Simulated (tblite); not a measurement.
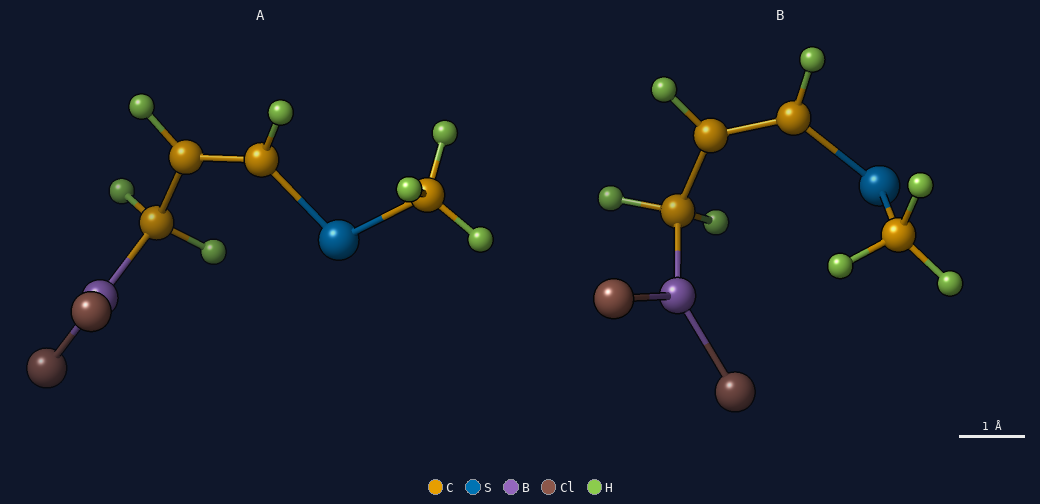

Two geometries of C4H7BCl2S, drawn at one scale. One is the start of a relaxation, the other its converged end. Style: ball-and-stick. Shown at a tilt.

Computed with GFN2-xTB geometry optimisation, gas phase (tblite). 

Q: Which one is relaxed?

A: Structure A is the relaxed one. The atom that moves furthest after the best rigid fit is a Cl atom (2.81 Å). Largest moves by element: Cl 2.81 Å, H 2.01 Å, S 1.23 Å, B 1.00 Å, C 1.00 Å. Among the contacts that change: B–Cl 1.851 → 1.713 Å, B–Cl 1.834 → 1.720 Å, C–S 1.810 → 1.759 Å, C–H 1.112 → 1.086 Å. Among the angles between lasting bonds that change: C–S–C 94.1° → 99.4°, C–C–B 110.5° → 114.4°, C–C–H 111.6° → 108.1°. Groups turn about C–S by about 90°, B–C by about 70°. Over 155 geometry steps the energy falls by 50.6 kJ/mol.

The GFN2-xTB geometry optimisation behind this (15 atoms in its input) took 2.4 s (wall time) on one thread of Arm Neoverse N1, with a peak memory of 0.18 GiB. The host was shared with other jobs.
